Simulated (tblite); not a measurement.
**Frequency calculation, with input and output: C4H9B**

The run: frequency calculation of C4H9B, SMILES B1CCCC1. Method and program: GFN2-xTB harmonic vibrations, gas phase (tblite 0.8.0).

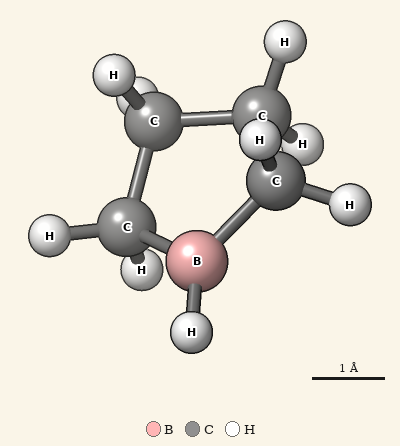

Figure 1. The structure as given in the input (ball-and-stick view, seen at a tilt). Bond lengths as drawn: B–C 1.57 Å, B–H 1.17 Å, C–C 1.53 to 1.54 Å and C–H 1.09 to 1.10 Å.

## Input file
```
{"job": {"kind": "ir", "xc": "GFN2-xTB", "basis": "xTB"}, "charge": 0, "multiplicity": 1}
B      0.047382     1.417491    -0.061833
C      1.271915     0.439107     0.079641
C      0.647444    -0.931799     0.387375
C     -0.709944    -0.915451    -0.317239
C     -1.240573     0.515085    -0.125530
H      0.087747     2.583188    -0.110179
H      1.781040     0.392853    -0.888885
H      2.039965     0.710985     0.804381
H      1.270944    -1.765616     0.062540
H      0.496784    -1.023533     1.465200
H     -0.569396    -1.106395    -1.383275
H     -1.385208    -1.676813     0.074652
H     -1.989842     0.777014    -0.873026
H     -1.749615     0.582938     0.841845
```

The first line tells a small driver script what to run in tblite; the rest is the geometry in Å.

Machine: 1 CPU thread, shared host.

Run as:
```bash
OMP_NUM_THREADS=1 python <driver script> task.json out
```

## The program's output
```
mode    cm-1     km/mol
  1     181.0      4.28
  2     223.4      0.14
  3     482.6      0.43
  4     518.6      0.10
  5     600.7     18.81
  6     694.0      4.83
  7     812.4     92.65
  8     833.9     40.56
  9     886.7     27.80
 10     889.7      5.09
 11     921.0      1.34
 12     956.1      1.75
 13    1014.3      9.38
 14    1042.1     25.23
 15    1095.4      0.74
 16    1132.2    132.91
 17    1149.2      6.85
 18    1196.9      2.71
 19    1210.5      0.14
 20    1254.3      7.34
 21    1278.5     14.01
 22    1314.9      5.44
 23    1326.4      0.05
 24    1451.9      2.04
 25    1452.8     22.02
 26    1496.3      0.33
 27    1506.4      0.00
 28    2667.9    154.11
 29    2933.9      3.06
 30    2935.8     33.43
 31    2963.5      2.15
 32    2977.8    132.44
 33    2985.1     12.61
 34    2990.4     85.94
 35    2995.7     84.95
 36    2996.8     43.15
ZPE 319.220  H(298)-E 335.500  G(298)-E 248.056 kJ/mol  S 293.29 J/(mol K)
```

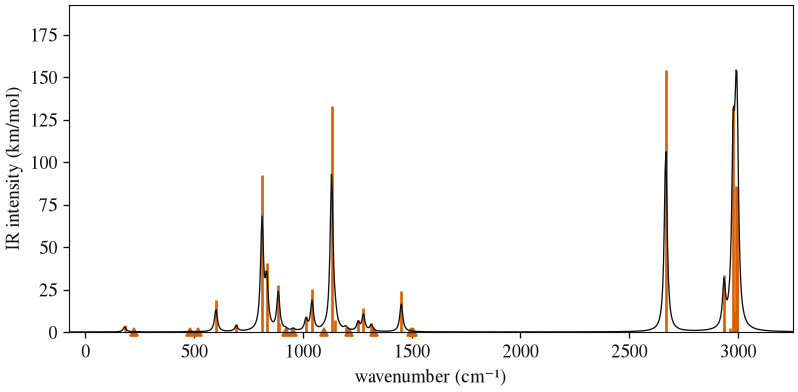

Figure 2. Harmonic infrared spectrum, unscaled: sticks (degenerate modes added up, dark ones marked on the axis) with a Lorentzian envelope of 16 cm⁻¹ full width, scaled to the tallest stick. 36 modes from 181 to 2997 cm⁻¹, none imaginary. The strongest line is at 2668 cm⁻¹ (154 km/mol).

## Results in brief

```csv
quantity,value
outcome,converged
total energy,−391.1503 eV
zero-point energy,76.2950 kcal/mol
peak memory,0.19 GiB
```

Run time: the GFN2-xTB harmonic vibrations run behind this (14 atoms in its input) took 0.25 s of wall time on one thread of Intel Xeon Platinum 8488C. The machine was shared, so the time is rough.
